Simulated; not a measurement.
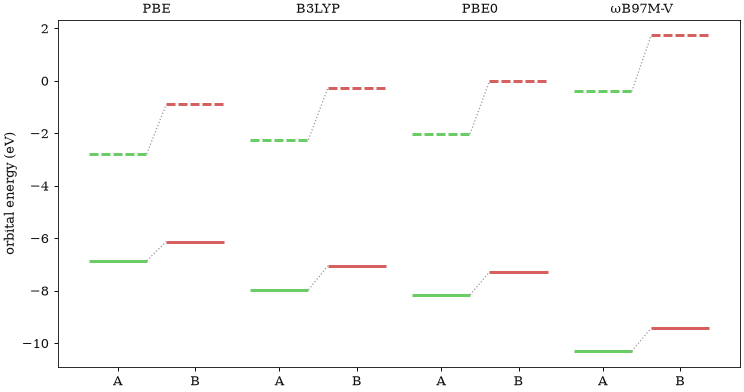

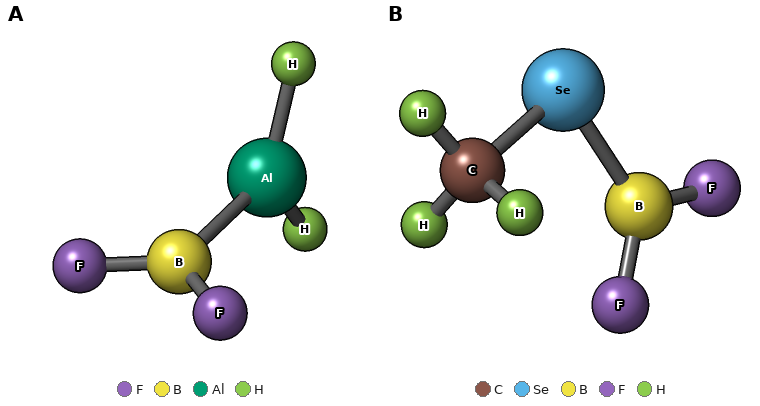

One change: A, AlBH₂F₂ (SMILES F[B](F)[AlH2]), becomes B, CH₃BF₂Se (SMILES C[Se]B(F)F). AlH₂ on B is replaced by CH₃Se (bound through Se). HOMO (solid) and LUMO (dashed) computed in def2-TZVPP at PBE0-D4/def2-TZVP geometries, both minima by their frequencies, gas phase. Empty levels above zero depend strongly on the basis.

> What does the change do to HOMO and LUMO?

PBE: the HOMO rises by 0.73 eV, the LUMO rises by 1.89 eV, and the separation goes from 4.07 to 5.23 eV. B3LYP: the HOMO rises by 0.91 eV, the LUMO rises by 1.97 eV, and the separation goes from 5.72 to 6.78 eV. PBE0: the HOMO rises by 0.86 eV, the LUMO rises by 2.02 eV, and the separation goes from 6.13 to 7.29 eV. ωB97M-V: the HOMO rises by 0.88 eV, the LUMO rises by 2.13 eV, and the separation goes from 9.90 to 11.16 eV.

> Do the functionals agree on the effect?

They agree on the direction for both levels; the HOMO shift lies between 0.73 and 0.91 eV and the LUMO shift between 1.89 and 2.13 eV, while the separations themselves differ by up to 5.9 eV between functionals.

Caveats: one conformer of each flexible molecule.
